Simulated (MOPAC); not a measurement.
Run report: C$_{2}$H$_{5}$NOSi, geometry relaxation (part 1 of 3)

C$_{2}$H$_{5}$NOSi, SMILES CO[SiH2]C#N, computed with PM3, closed shell (MOPAC 23.2.5).

The geometry comes from this level: GFN2-xTB.

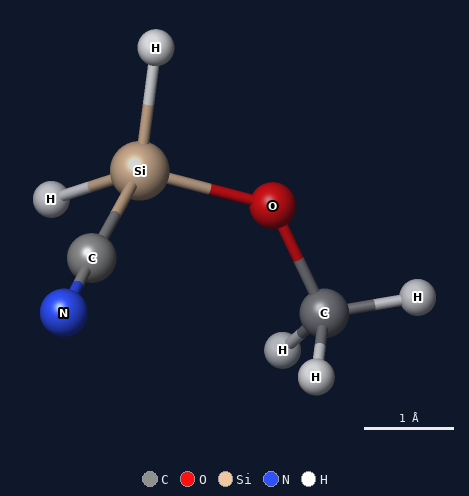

The starting structure (ball-and-stick view, seen at a tilt).

Input file (mol.mop):
```
GNORM=0.2 CYCLES=200 PM3 AUX(PRECISION=6) T=10M THREADS=1
C2H5NOSi optimise

C     -1.289720 +1     0.554660 +1    -0.799100 +1
O     -0.053640 +1     0.915570 +1    -0.259090 +1
Si     0.901190 +1     0.197900 +1     0.826950 +1
C      1.356820 +1    -1.534870 +1     0.268010 +1
N      1.615230 +1    -2.593060 +1    -0.086910 +1
H     -2.052070 +1     0.489080 +1    -0.019690 +1
H     -1.576600 +1     1.322220 +1    -1.518720 +1
H     -1.222980 +1    -0.410060 +1    -1.307930 +1
H      2.064310 +1     1.063380 +1     0.768950 +1
H      0.257450 +1    -0.004810 +1     2.127530 +1
```

Machine: 1 thread of Arm Neoverse V1, 24 GiB of memory available, shared host.

Launched with:
```bash
mopac mol.mop
```

Log:
```
MOPAC v23.2.5
PM3 CALCULATION RESULTS

 *  PM3        - The PM3 Hamiltonian to be used
 *  THREADS=1  - MULTI-THREADING NOT USED
 *  CYCLES=    - DO A MAXIMUM OF 200 STEPS
 *  GNORM      - EXIT WHEN GRADIENT NORM DROPS BELOW 0.200
 *  AUX        - OUTPUT AUXILIARY INFORMATION
GNORM=0.2 CYCLES=200 PM3 AUX(PRECISION=6) T=10M THREADS=1
 C2H5NOSi optimise

   ATOM   CHEMICAL          X               Y               Z
  NUMBER   SYMBOL      (ANGSTROMS)     (ANGSTROMS)     (ANGSTROMS)

     1       C         -1.28972000  *   0.55466000  *  -0.79910000  *
     2       O         -0.05364000  *   0.91557000  *  -0.25909000  *
     3      Si          0.90119000  *   0.19790000  *   0.82695000  *
     4       C          1.35682000  *  -1.53487000  *   0.26801000  *
     5       N          1.61523000  *  -2.59306000  *  -0.08691000  *
     6       H         -2.05207000  *   0.48908000  *  -0.01969000  *
     7       H         -1.57660000  *   1.32222000  *  -1.51872000  *
     8       H         -1.22298000  *  -0.41006000  *  -1.30793000  *
     9       H          2.06431000  *   1.06338000  *   0.76895000  *
    10       H          0.25745000  *  -0.00481000  *   2.12753000  *

          CARTESIAN COORDINATES

    NO.       ATOM           X           Y           Z

     1         C         -1.2897      0.5547     -0.7991
     2         O         -0.0536      0.9156     -0.2591
     3        Si          0.9012      0.1979      0.8270
     4         C          1.3568     -1.5349      0.2680
     5         N          1.6152     -2.5931     -0.0869
     6         H         -2.0521      0.4891     -0.0197
     7         H         -1.5766      1.3222     -1.5187
     8         H         -1.2230     -0.4101     -1.3079
     9         H          2.0643      1.0634      0.7690
    10         H          0.2575     -0.0048      2.1275

           Empirical Formula: C2 H5 N O Si  =    10 atoms

      MOLECULAR POINT GROUP   :   C1

      RHF CALCULATION, NO. OF DOUBLY OCCUPIED LEVELS = 14

          Geometry optimization using EF

          DIAGONAL MATRIX USED AS START HESSIAN
```

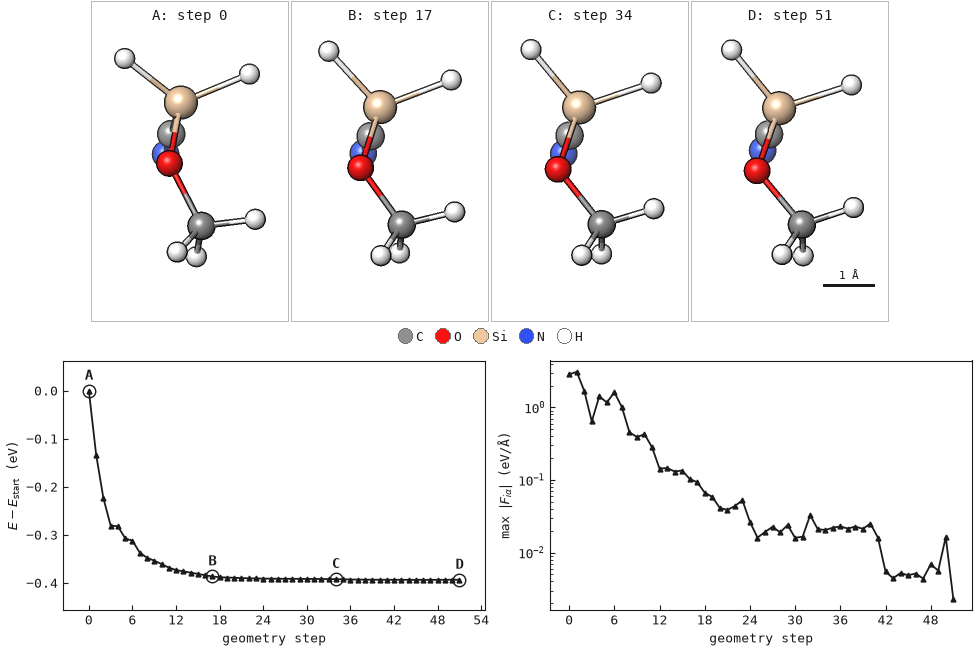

Frames of the relaxation (ball-and-stick view, seen at an oblique angle) above the curves, on which the letters mark them (steps are counted from 0).

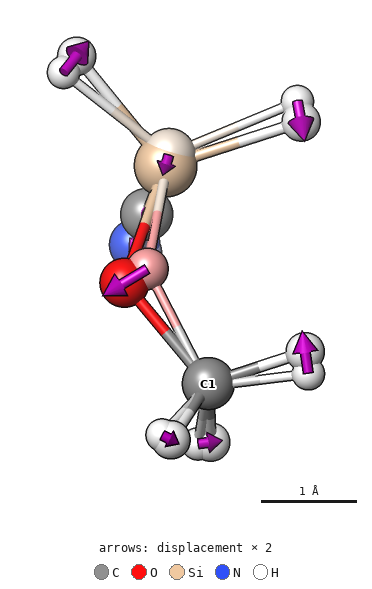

Start (faint) and end (solid) with the displacements as pink arrows, magnified 2 times (ball-and-stick view, seen at an oblique angle). The two geometries are laid on each other by the best rigid fit. After 51 geometry steps the energy has fallen by 0.393 eV. The largest force component goes from 2.9 to 0.0023 eV/Å. The atom that moves furthest after the best rigid fit is O2 (0.28 Å). By element the largest moves are O 0.28 Å, H 0.25 Å, Si 0.12 Å, N 0.10 Å, C 0.07 Å. Among the contacts that change: Si3–C4 1.877 → 1.773 Å, O2–Si3 1.614 → 1.703 Å, Si3–H9 1.451 → 1.502 Å, Si3–H10 1.465 → 1.505 Å. Among the angles that change: C1–O2–Si3 132.0° → 116.9°, H9–Si3–H10 118.0° → 110.1°, O2–Si3–H9 100.5° → 107.2°. (Atoms are counted from 1 in the order of the input.)

```
 CYCLE:     1 TIME:   0.008 TIME LEFT: 10.00M  GRAD.:   140.501 HEAT: -42.12219
 CYCLE:     2 TIME:   0.000 TIME LEFT: 10.00M  GRAD.:   112.716 HEAT: -45.18730
 CYCLE:     3 TIME:   0.000 TIME LEFT: 10.00M  GRAD.:    68.587 HEAT: -47.28024
 CYCLE:     4 TIME:   0.008 TIME LEFT: 10.00M  GRAD.:    32.612 HEAT: -48.59002
 CYCLE:     5 TIME:   0.000 TIME LEFT: 10.00M  GRAD.:    53.847 HEAT: -48.62823
 CYCLE:     6 TIME:   0.000 TIME LEFT: 10.00M  GRAD.:    58.136 HEAT: -49.20912
 CYCLE:     7 TIME:   0.000 TIME LEFT: 10.00M  GRAD.:    50.561 HEAT: -49.31738
 CYCLE:     8 TIME:   0.000 TIME LEFT: 10.00M  GRAD.:    38.747 HEAT: -49.88876
 CYCLE:     9 TIME:   0.000 TIME LEFT: 10.00M  GRAD.:    20.055 HEAT: -50.13541
 CYCLE:    10 TIME:   0.008 TIME LEFT: 10.00M  GRAD.:    15.631 HEAT: -50.27580
 CYCLE:    11 TIME:   0.000 TIME LEFT: 10.00M  GRAD.:    16.860 HEAT: -50.43780
 CYCLE:    12 TIME:   0.000 TIME LEFT: 10.00M  GRAD.:    13.321 HEAT: -50.60849
 CYCLE:    13 TIME:   0.000 TIME LEFT: 10.00M  GRAD.:     7.683 HEAT: -50.72819
 CYCLE:    14 TIME:   0.000 TIME LEFT: 10.00M  GRAD.:     5.544 HEAT: -50.78557
 CYCLE:    15 TIME:   0.000 TIME LEFT: 10.00M  GRAD.:     5.391 HEAT: -50.85161
 CYCLE:    16 TIME:   0.000 TIME LEFT: 10.00M  GRAD.:     5.243 HEAT: -50.90916
 CYCLE:    17 TIME:   0.008 TIME LEFT: 10.00M  GRAD.:     4.971 HEAT: -50.97506
 CYCLE:    18 TIME:   0.000 TIME LEFT: 10.00M  GRAD.:     4.407 HEAT: -51.03236
 CYCLE:    19 TIME:   0.000 TIME LEFT: 10.00M  GRAD.:     3.428 HEAT: -51.07118
 CYCLE:    20 TIME:   0.000 TIME LEFT: 10.00M  GRAD.:     2.599 HEAT: -51.08445
 CYCLE:    21 TIME:   0.000 TIME LEFT: 10.00M  GRAD.:     2.272 HEAT: -51.09661
 CYCLE:    22 TIME:   0.000 TIME LEFT: 10.00M  GRAD.:     2.470 HEAT: -51.10980
 CYCLE:    23 TIME:   0.008 TIME LEFT: 10.00M  GRAD.:     2.352 HEAT: -51.12139
 CYCLE:    24 TIME:   0.000 TIME LEFT: 10.00M  GRAD.:     2.661 HEAT: -51.12913
 CYCLE:    25 TIME:   0.000 TIME LEFT: 10.00M  GRAD.:     1.462 HEAT: -51.13657
 CYCLE:    26 TIME:   0.000 TIME LEFT: 10.00M  GRAD.:     0.910 HEAT: -51.14027
 CYCLE:    27 TIME:   0.000 TIME LEFT: 10.00M  GRAD.:     0.781 HEAT: -51.14354
 CYCLE:    28 TIME:   0.008 TIME LEFT: 10.00M  GRAD.:     0.899 HEAT: -51.14633
 CYCLE:    29 TIME:   0.000 TIME LEFT: 10.00M  GRAD.:     0.811 HEAT: -51.14770
 CYCLE:    30 TIME:   0.000 TIME LEFT: 10.00M  GRAD.:     1.063 HEAT: -51.14875
 CYCLE:    31 TIME:   0.000 TIME LEFT: 10.00M  GRAD.:     0.721 HEAT: -51.15118
 CYCLE:    32 TIME:   0.000 TIME LEFT: 10.00M  GRAD.:     0.701 HEAT: -51.15251
 CYCLE:    33 TIME:   0.008 TIME LEFT: 10.00M  GRAD.:     1.628 HEAT: -51.15494
 CYCLE:    34 TIME:   0.000 TIME LEFT: 10.00M  GRAD.:     1.149 HEAT: -51.15987
 CYCLE:    35 TIME:   0.000 TIME LEFT: 10.00M  GRAD.:     0.964 HEAT: -51.16303
 CYCLE:    36 TIME:   0.008 TIME LEFT: 10.00M  GRAD.:     1.111 HEAT: -51.16756
 CYCLE:    37 TIME:   0.000 TIME LEFT: 10.00M  GRAD.:     1.434 HEAT: -51.18109
 CYCLE:    38 TIME:   0.000 TIME LEFT: 10.00M  GRAD.:     1.054 HEAT: -51.18337
 CYCLE:    39 TIME:   0.000 TIME LEFT: 10.00M  GRAD.:     1.116 HEAT: -51.18684
 CYCLE:    40 TIME:   0.000 TIME LEFT: 10.00M  GRAD.:     1.026 HEAT: -51.18898
 CYCLE:    41 TIME:   0.000 TIME LEFT: 10.00M  GRAD.:     1.209 HEAT: -51.19184
 CYCLE:    42 TIME:   0.008 TIME LEFT: 10.00M  GRAD.:     0.714 HEAT: -51.19279
 CYCLE:    43 TIME:   0.000 TIME LEFT: 10.00M  GRAD.:     0.347 HEAT: -51.19369
 CYCLE:    44 TIME:   0.000 TIME LEFT: 10.00M  GRAD.:     0.274 HEAT: -51.19404
 CYCLE:    45 TIME:   0.000 TIME LEFT: 10.00M  GRAD.:     0.291 HEAT: -51.19440
 CYCLE:    46 TIME:   0.000 TIME LEFT: 10.00M  GRAD.:     0.306 HEAT: -51.19474
 CYCLE:    47 TIME:   0.000 TIME LEFT: 10.00M  GRAD.:     0.254 HEAT: -51.19497
 CYCLE:    48 TIME:   0.008 TIME LEFT: 10.00M  GRAD.:     0.209 HEAT: -51.19514
 CYCLE:    49 TIME:   0.000 TIME LEFT: 10.00M  GRAD.:     0.320 HEAT: -51.19482
 CYCLE:    50 TIME:   0.000 TIME LEFT: 10.00M  GRAD.:     0.262 HEAT: -51.19505
 CYCLE:    51 TIME:   0.000 TIME LEFT: 10.00M  GRAD.:     0.906 HEAT: -51.19014
 CYCLE:    52 TIME:   0.000 TIME LEFT: 10.00M  GRAD.:     0.112 HEAT: -51.19516

     GRADIENT =  0.11223 IS LESS THAN CUTOFF =  0.20000

 -------------------------------------------------------------------------------
 GNORM=0.2 CYCLES=200 PM3 AUX(PRECISION=6) T=10M THREADS=1
 C2H5NOSi optimise

     GEOMETRY OPTIMISED USING EIGENVECTOR FOLLOWING (EF).
     SCF FIELD WAS ACHIEVED

                              PM3 CALCULATION

          FINAL HEAT OF FORMATION =        -51.19516 KCAL/MOL =    -214.20057 KJ/MOL

          COSMO AREA              =        128.18 SQUARE ANGSTROMS
          COSMO VOLUME            =        117.23 CUBIC ANGSTROMS

          GRADIENT NORM           =          0.11223          =       0.03549 PER ATOM
          IONIZATION POTENTIAL    =         10.768929 EV
          HOMO LUMO ENERGIES (EV) =        -10.769  0.105
          NO. OF FILLED LEVELS    =         14
          MOLECULAR WEIGHT        =         87.1531         POINT GROUP:  C1

          MOLECULAR DIMENSIONS (Angstroms)

            Atom       Atom       Distance
            H     7    N     5     5.27980
            H     8    H     9     3.92513
            N     5    H    10     2.26557

          SCF CALCULATIONS        =         57

          WALL-CLOCK TIME         =      0.086 SECONDS
          COMPUTATION TIME        =      0.084 SECONDS

   ATOM   CHEMICAL          X               Y               Z
  NUMBER   SYMBOL      (ANGSTROMS)     (ANGSTROMS)     (ANGSTROMS)

     1       C         -1.28404400  *   0.55709873  *  -0.71457961  *
     2       O          0.01612103  *   0.96324993  *  -0.45435972  *
     3      Si          0.84920018  *   0.13471638  *   0.77881171  *
     4       C          1.34407002  *  -1.48737072  *   0.26279516  *
     5       N          1.67768121  *  -2.55095716  *  -0.05915844  *
     6       H         -1.90646590  *   0.55358064  *   0.18996892  *
     7       H         -1.67181210  *   1.29510622  *  -1.42480326  *
     8       H         -1.30981131  *  -0.44008650  *  -1.17114488  *
     9       H          2.09945722  *   0.91427354  *   1.07273317  *
    10       H          0.04685177  *  -0.04884301  *   2.03827103  *

                             CARTESIAN COORDINATES

   1    C       -1.284043997     0.557098726    -0.714579609
   2    O        0.016121032     0.963249927    -0.454359717
   3   Si        0.849200176     0.134716383     0.778811707
   4    C        1.344070017    -1.487370719     0.262795158
   5    N        1.677681214    -2.550957156    -0.059158436
   6    H       -1.906465904     0.553580644     0.189968925
   7    H       -1.671812097     1.295106216    -1.424803264
   8    H       -1.309811314    -0.440086500    -1.171144875
   9    H        2.099457220     0.914273539     1.072733166
  10    H        0.046851775    -0.048843011     2.038271028

           Empirical Formula: C2 H5 N O Si  =    10 atoms

      MOLECULAR POINT GROUP   :   C1

                  EIGENVALUES
 -37.41312 -30.38030 -26.28089 -18.66410 -16.72161 -16.05206 -15.70130 -13.58965
 -13.23818 -12.60726 -12.06081 -11.36282 -11.15951 -10.76893   0.10522   0.64748
   1.11504   1.33941   2.46969   2.53250   3.75724   4.33751   4.37620   5.37283
   6.68719

              NET ATOMIC CHARGES AND DIPOLE CONTRIBUTIONS

  ATOM NO.   TYPE          CHARGE      No. of ELECS.   s-Pop       p-Pop
    1          C           0.098300        3.9017     1.12232     2.77938
    2          O          -0.394941        6.3949     1.80829     4.58665
    3         Si           0.847838        3.1522     0.88401     2.26816
    4          C          -0.319191        4.3192     1.37630     2.94289
    5          N          -0.097191        5.0972     1.74918     3.34801
    6          H           0.004060        0.9959     0.99594
    7          H           0.032575        0.9674     0.96743
    8          H           0.008161        0.9918     0.99184
    9          H          -0.077329        1.0773     1.07733
   10          H          -0.102282        1.1023     1.10228
 DIPOLE           X         Y         Z       TOTAL
 POINT-CHG.    -1.175     2.336     1.656     3.095
 HYBRID        -0.329    -0.224    -0.169     0.432
 SUM           -1.504     2.112     1.487     2.989

          ATOMIC ORBITAL ELECTRON POPULATIONS

     Atom    s        px        py        pz
    1  C   1.12232   0.84368   0.96824   0.96746
    2  O   1.80829   1.27496   1.66369   1.64799
    3 Si   0.88401   0.82718   0.67331   0.76766
    4  C   1.37630   0.95453   1.02924   0.95912
    5  N   1.74918   1.07127   1.22026   1.05648
    6  H   0.99594
    7  H   0.96743
    8  H   0.99184
    9  H   1.07733
   10  H   1.10228

 *                    *
 * JOB ENDED NORMALLY *
 *                    *

 TOTAL JOB TIME:             0.09 SECONDS

 == MOPAC DONE ==
```

Trajectory as extended XYZ (Å, eV, eV/Å), 47 of the 52 frames kept, from step=0 to step=51:
```
10
Properties=species:S:1:pos:R:3:forces:R:3 step=0 energy=-1.82659
C    -1.2897    0.5547   -0.7991    0.6389  -0.4372   0.7457
O    -0.0536    0.9156   -0.2591   -2.0480   1.6924  -2.5847
Si    0.9012    0.1979    0.8269    0.7475  -2.6904   0.5568
C     1.3568   -1.5349    0.2680   -0.6019   2.8602   0.9241
N     1.6152   -2.5931   -0.0869    0.4339  -1.7379  -0.5512
H    -2.0521    0.4891   -0.0197   -0.1210   0.0052   0.1326
H    -1.5766    1.3222   -1.5187    0.1818   0.2197  -0.0364
H    -1.2230   -0.4101   -1.3079    0.0158  -0.1214  -0.0838
H     2.0643    1.0634    0.7690    0.7568   0.2413   0.3094
H     0.2575   -0.0048    2.1275   -0.0037  -0.0318   0.5876
10
Properties=species:S:1:pos:R:3:forces:R:3 step=1 energy=-1.95951
C    -1.2849    0.5527   -0.7910   -0.1446  -0.4115   0.0604
O    -0.0674    0.9314   -0.2817   -0.3739   1.1334  -1.1000
Si    0.9072    0.1786    0.8334   -0.0582  -1.5341  -0.3881
C     1.3531   -1.5097    0.2775    0.6419  -2.3162  -0.7845
N     1.6187   -2.6055   -0.0908   -0.7354   3.0947   1.0603
H    -2.0528    0.4896   -0.0181   -0.1191  -0.0166   0.1799
H    -1.5753    1.3245   -1.5187    0.1767   0.0146   0.1177
H    -1.2228   -0.4106   -1.3083    0.0100  -0.0845  -0.0204
H     2.0697    1.0659    0.7720    0.6238   0.1425   0.3193
H     0.2576   -0.0045    2.1332   -0.0212  -0.0224   0.5554
10
Properties=species:S:1:pos:R:3:forces:R:3 step=2 energy=-2.05027
C    -1.2829    0.5491   -0.7838   -0.6475  -0.2739  -0.4529
O    -0.0768    0.9509   -0.3021    0.8657   0.5060   0.1233
Si    0.9113    0.1547    0.8350   -0.5913  -0.5570  -1.1242
C     1.3563   -1.5181    0.2742   -0.3650   1.6927   0.5734
N     1.6155   -2.5825   -0.0805    0.2713  -1.0244  -0.3324
H    -2.0538    0.4900   -0.0144   -0.1001  -0.0418   0.2172
H    -1.5731    1.3262   -1.5165    0.1231  -0.1525   0.2115
H    -1.2225   -0.4113   -1.3081    0.0115  -0.0890   0.0260
H     2.0775    1.0685    0.7775    0.4409  -0.0304   0.3207
H     0.2579   -0.0046    2.1427   -0.0086  -0.0298   0.4376
10
Properties=species:S:1:pos:R:3:forces:R:3 step=3 energy=-2.10706
C    -1.2912    0.5412   -0.7913    0.3611   0.3294   0.6426
O    -0.0658    0.9744   -0.2915   -0.5551   0.0537  -0.6336
Si    0.9052    0.1274    0.8022   -0.2921   0.1993   0.1488
C     1.3566   -1.5033    0.2882   -0.0851   0.2643  -0.0528
N     1.6162   -2.5735   -0.0719    0.0967  -0.2094  -0.0154
H    -2.0557    0.4892   -0.0010    0.1054  -0.0732  -0.0608
H    -1.5696    1.3236   -1.5030   -0.0320   0.0335  -0.0715
H    -1.2218   -0.4132   -1.3048    0.0554  -0.3049  -0.0923
H     2.0888    1.0688    0.7975    0.1638  -0.2801   0.2620
H     0.2581   -0.0063    2.1687    0.1819  -0.0128  -0.1269
10
Properties=species:S:1:pos:R:3:forces:R:3 step=4 energy=-2.10872
C    -1.2876    0.5489   -0.7597    0.1400  -0.5293  -1.4240
O    -0.0619    0.9763   -0.3132    0.0201   0.2578  -0.1521
Si    0.8931    0.1262    0.7901   -0.0048   0.3060   0.4585
C     1.3566   -1.4963    0.2835    0.1253  -0.7845  -0.3937
N     1.6218   -2.5774   -0.0653   -0.1231   0.7530   0.2918
H    -2.0537    0.4843   -0.0041   -0.2623  -0.0674   0.5499
H    -1.5679    1.3217   -1.5021   -0.0122  -0.1875   0.2411
H    -1.2191   -0.4259   -1.3159   -0.0573   0.5823   0.5084
H     2.0947    1.0554    0.8422    0.0406  -0.3173   0.1647
H     0.2607   -0.0103    2.1701    0.1337  -0.0130  -0.2447
```
